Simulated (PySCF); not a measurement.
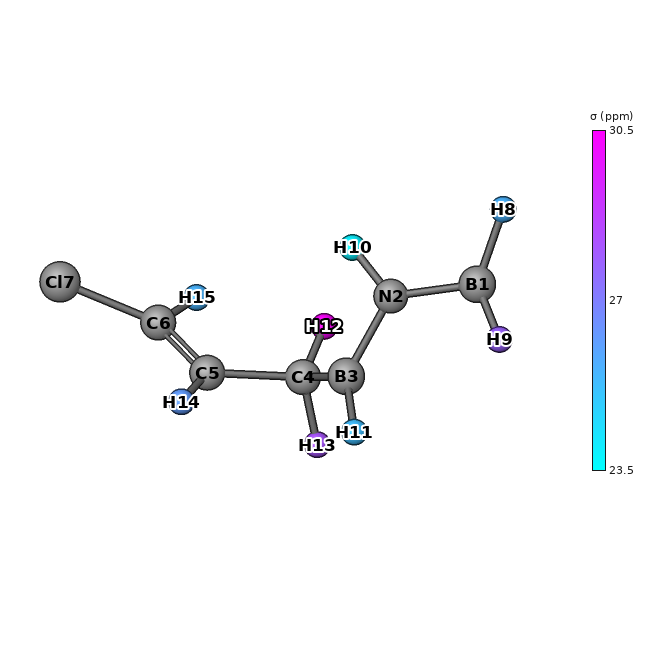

Atoms are coloured by their isotropic NMR shieldings (H only, the others grey). Geometry: a frame of a GFN2-xTB molecular-dynamics simulation, not a minimum. Properties computed with GIAO PBE0/pcSseg-1 NMR shielding, non-relativistic, gas phase (PySCF 2.14.0).

Give the isotropic NMR shieldings of the H atoms atom by atom.

| atom | σ (ppm) |
| --- | --- |
| H8 | 25.57 |
| H9 | 27.77 |
| H10 | 23.93 |
| H11 | 25.28 |
| H12 | 30.41 |
| H13 | 28.12 |
| H14 | 26.20 |
| H15 | 25.52 |

The PBE0/pcSseg-1 NMR shielding run behind this (15 atoms in its input) took 66 s on one thread (processor not recorded).
